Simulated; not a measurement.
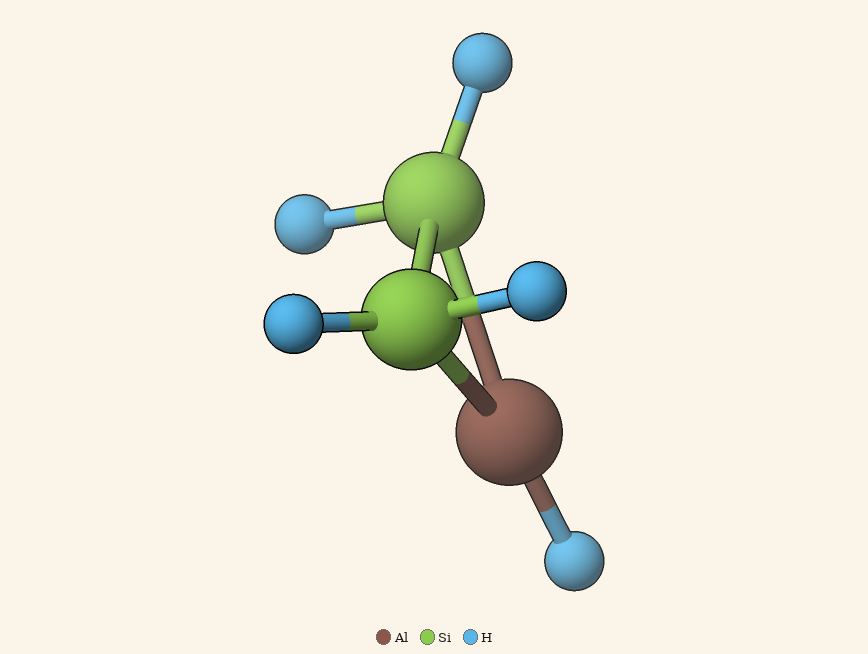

Rendered structure (ball-and-stick style).

The computed structure is the end point of a PBE0-D4/def2-TZVP optimisation. No frequency run is at hand to confirm it as a minimum.

Identify the structure.

It has 8 atoms: 1 aluminium, 5 hydrogen and 2 silicon (AlH5Si2). SMILES: `[AlH]1[SiH2][SiH2]1`. Among its groups: Si–H bond.

More results for the same structure follow; atom numbers are the same in all pictures, views and colours differ.

## Geometry

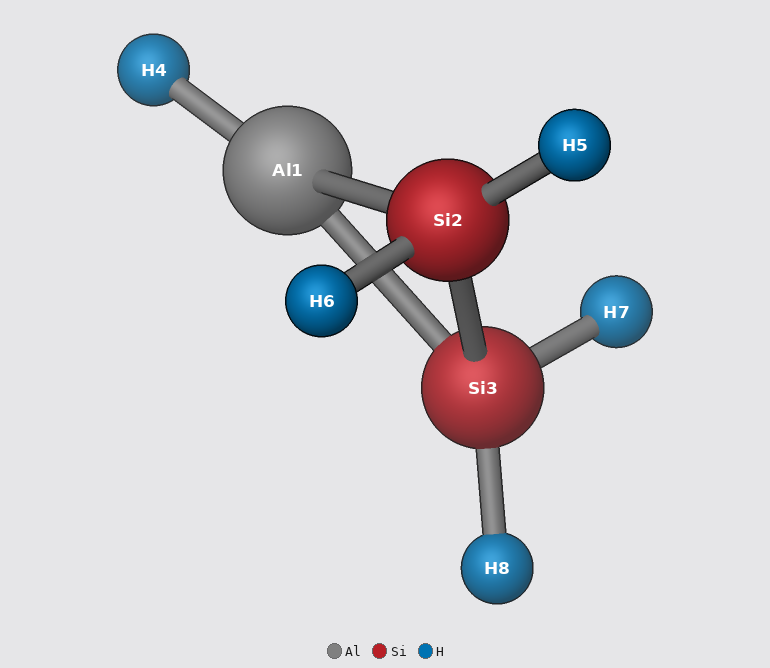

Atoms carry their numbers in the input. No frequency run is at hand to confirm it as a minimum.

Give the bond lengths.

| bond | length (Å) |
| --- | --- |
| Al1–Si2 | 2.408 |
| Al1–Si3 | 2.407 |
| Al1–H4 | 1.585 |
| Si2–Si3 | 2.335 |
| Si2–H5 | 1.489 |
| Si2–H6 | 1.498 |
| Si3–H7 | 1.499 |
| Si3–H8 | 1.489 |

## Electronic properties

No frequency run is at hand to confirm it as a minimum. Properties computed with RKS PBE0-D4/def2-TZVPP.

Computed properties:

- HOMO energy (Kohn–Sham orbital): −6.30 eV
- LUMO energy (Kohn–Sham orbital): −2.34 eV
- HOMO–LUMO gap: 3.96 eV
- dispersion correction: −14.8 kJ/mol

## Dipole moment

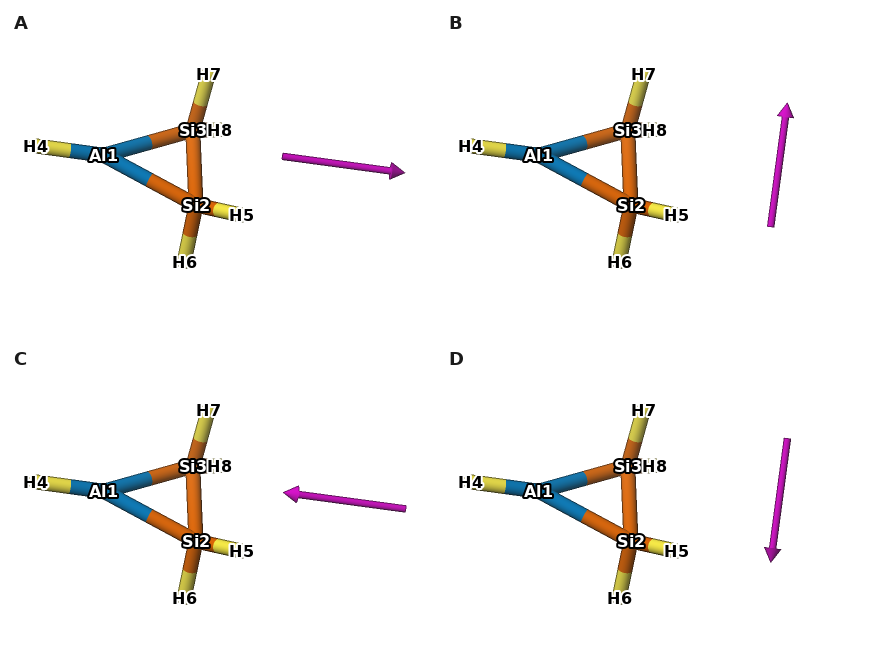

The same molecule four times, each with an arrow. No frequency run is at hand to confirm it as a minimum. Properties computed with RKS PBE0-D4/def2-TZVP.

Which arrow points along the dipole moment, from the negative to the positive end?

Answer. C. The dipole moment is 0.92 D; it points from the side of H5, H8 to the side of H4 (the outermost atoms at the two ends).

## Charges

The questions are on Mulliken charges. No frequency run is at hand to confirm it as a minimum. Level of theory: RKS PBE0-D4/def2-TZVP.

Which atom carries the highest charge (most positive or least negative)?

Answer. Al1 (0.30 e).

And the lowest?

Answer. Si2, Si3 (−0.11 e).

Give the Mulliken charges atom by atom.

```csv
atom,value (e)
Al1,0.30
Si2,−0.11
Si3,−0.11
H4,−0.06
H5,0.00
H6,0.00
H7,0.00
H8,0.00
```

Mulliken values depend strongly on the basis set and can even reverse the polarity of a bond.

Wall time of the runs with 8 atoms in the input: PBE0-D4/def2-TZVPP, 2.5 s; PBE0-D4/def2-TZVP relaxation, 23 s. They ran on 2 threads of Arm Neoverse V2. Launch command: `dft run in.yaml --threads 2 --pin off --events-out ev --progress --plain --max-ram 4352MiB`. This isn't a like-for-like benchmark. The hosts were shared, so the times are rough. The program was a development build.
